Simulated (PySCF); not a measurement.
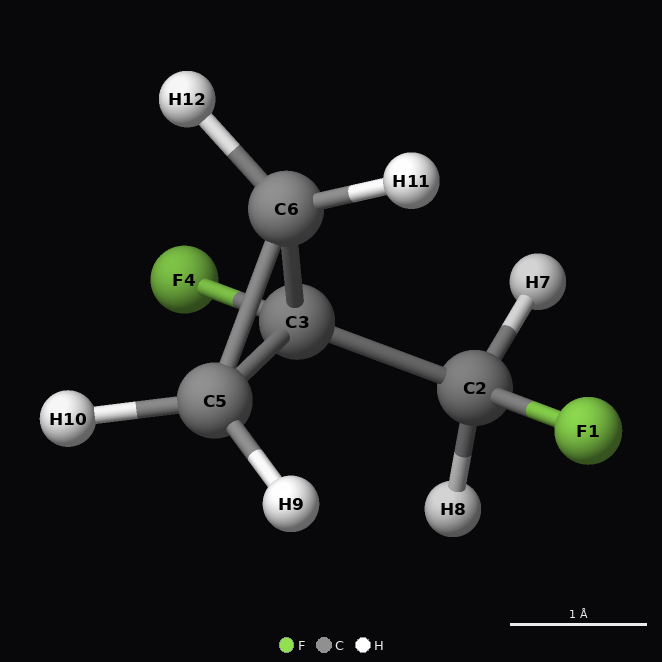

The atoms are numbered. The geometry was computed by an optimisation with PBE0-D3(BJ)/def2-SVP. No frequency run is at hand to confirm it as a minimum.

What are the angles F1–C2–C3, F1–C2–H7, C3–C2–H7, C2–C3–F4, C2–C3–C5, F4–C3–C5, C5–C3–C6, C3–C5–C6, C3–C5–H9, C3–C5–H10, C6–C5–H9, C6–C5–H10?

| angle | degrees |
| --- | --- |
| F1–C2–C3 | 109.8 |
| F1–C2–H7 | 109.2 |
| C3–C2–H7 | 109.9 |
| C2–C3–F4 | 109.6 |
| C2–C3–C5 | 121.8 |
| F4–C3–C5 | 117.6 |
| C5–C3–C6 | 61.3 |
| C3–C5–C6 | 59.3 |
| C3–C5–H9 | 118.0 |
| C3–C5–H10 | 116.3 |
| C6–C5–H9 | 118.3 |
| C6–C5–H10 | 117.5 |

The PBE0-D3(BJ)/def2-SVP geometry optimisation behind this (12 atoms in its input) needed 55 s of wall time on one thread of Arm Neoverse V1, with a peak memory of 0.48 GiB. The host was shared with other jobs.
